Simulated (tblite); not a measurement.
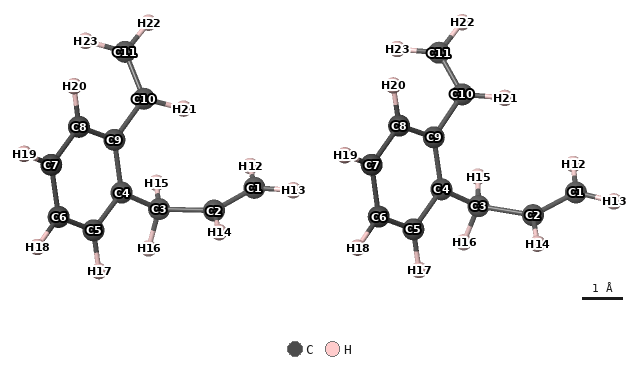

Two geometries of C$_{11}$H$_{12}$, drawn at one scale. One is the start of a relaxation, the other its converged end. The picture is a ball-and-stick view, seen at a tilt.

The calculation used GFN2-xTB geometry optimisation, gas phase in tblite. 

**Which geometry has the lower energy?**

The left one is the relaxed one. Over 117 geometry steps the energy falls by 3.17 kcal/mol. The atom that moves furthest after the best rigid fit is H23 (0.49 Å). Largest moves by element: H 0.49 Å, C 0.22 Å. Near-neighbour distances that change, for instance: C4–C5 1.426 → 1.388 Å, C1–C2 1.338 → 1.319 Å, C10–C11 1.343 → 1.326 Å, C3–C4 1.523 → 1.508 Å. Among the angles between lasting bonds that change: H22–C11–H23 118.6° → 116.1°, C3–C4–C9 123.4° → 121.3°. The run took 0.67 s on 1 thread of AMD EPYC 9R45 96-Core Processor (shared host).
